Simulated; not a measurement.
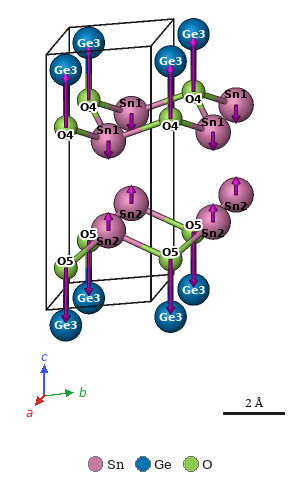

A relaxation of a crystal of Sn₂GeO₂ (a generated structure, set up in P-6m2) (coarse preliminary run). The starting structure is drawn; purple arrows show the displacements (the part carried along by the change of the cell is left out), 10 times their true length.

The picture is a ball-and-stick view of the cell of the calculation, repeated 2 × 2 × 1 with one cell outlined, seen slightly off an axis.

Computed with DFT PBE, scalar-relativistic, plane waves, PAW.

Input
```yaml
crystal:
  lattice:
    - [3.61931542, 0.0, 0.0]
    - [-1.80965771, 3.13441909, 0.0]
    - [0.0, 0.0, 8.66773906]
  atoms:
    - { symbol: Sn, position: [0.33333333, 0.66666667, 0.67605797] }
    - { symbol: Sn, position: [0.33333333, 0.66666667, 0.32394203] }
    - { symbol: Ge, position: [0.66666667, 0.33333333, 0.0] }
    - { symbol: O, position: [0.66666667, 0.33333333, 0.77504696] }
    - { symbol: O, position: [0.66666667, 0.33333333, 0.22495304] }
basis:
  ecutwfc: 420
kpoints:
  mp_grid: { grid: [6, 6, 2] }
hamiltonian:
  xc: pbe
scf:
  occupations: { method: gaussian, width: 0.1 }
  lower_state_search: "off"
output:
  forces: true
  stress: true
  eigenvalues: true
relax:
  adjacent_minimum: "off"
  f_tol: 0.04
  max_steps: 70
  cell: { stress_tol: 0.4 }
```

Run as
```bash
dft run input.yaml --threads 1 --pin off --max-ram 2560MiB --backend cpu --events-out ev --progress --plain --runs-dir out
```

Q: What did the optimiser do to the structure, and how much energy did it gain?

A: The largest moves relative to the cell, 0.19 Å, are those of O4 and O5. O4 goes along +c. By element the largest moves are O 0.19 Å, Sn 0.07 Å. Ge stays in place. The drawn cell changes as follows: a = b 3.619 → 3.229 Å (−10.8 %), c 8.668 → 10.529 Å (+21.5 %); the volume changes by −3.3 %. Some distances before and after: Ge3–O4 1.950 → 2.178 Å, Sn1–O4 2.259 → 2.271 Å. Bond angles that change, for instance: Sn2–O5–Sn2 106.5° → 90.6°, O5–Sn2–O5 106.5° → 90.6°, Sn2–O5–Ge3 112.3° → 124.8°. The space group stays P-6m2 (No. 187). Over 10 accepted moves (12 points after the start) the energy falls by 300 meV per atom. The largest force component goes from 0.61 to 0.004 eV/Å. The pressure goes from 8.60 to 0.01 GPa. At 2 points the geometry stayed and the basis and grid were re-selected for the new cell (energy shift of 18.9 meV per atom at most each time).

Limits of the set-up: without a dispersion correction the spacing of layers or molecules that only dispersion holds together is unreliable.

The PBE cell relaxation behind this (5 atoms in its input) took 62 s on one thread of Arm Neoverse V1, with a peak memory of 0.35 GiB. The host was shared with other jobs. The program was a development build.
